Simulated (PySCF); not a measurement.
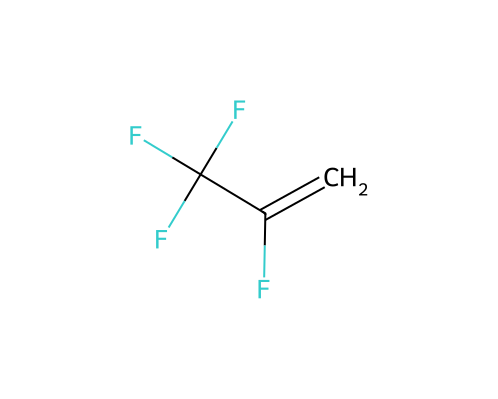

The drawing above gives the connectivity. The computed structure is the end point of a PBE0-D3(BJ)/def2-SVP optimisation. No frequency run is at hand to confirm it as a minimum.

Describe the 3D structure.

It has 9 atoms: 3 carbon, 2 hydrogen and 4 fluorine (C₃H₂F₄). Its SMILES string is `C=C(F)C(F)(F)F`. It has no ring. Among its groups: alkene, C–F bond. This geometry has Cs symmetry. Coordination: 2 C trigonal planar; 1 C tetrahedral.

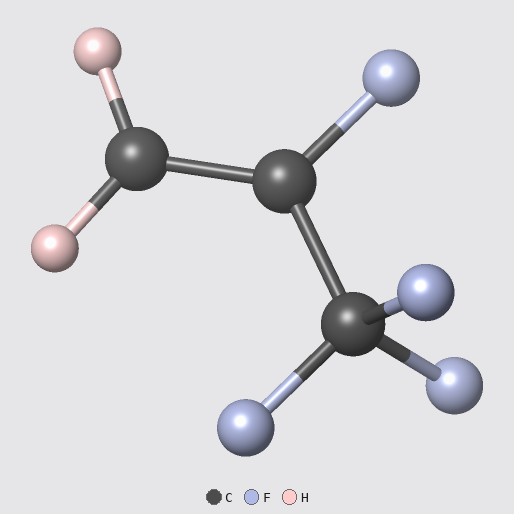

The PBE0-D3(BJ)/def2-SVP geometry optimisation behind this (9 atoms in its input) took 86 s (wall time) on one thread (processor not recorded).
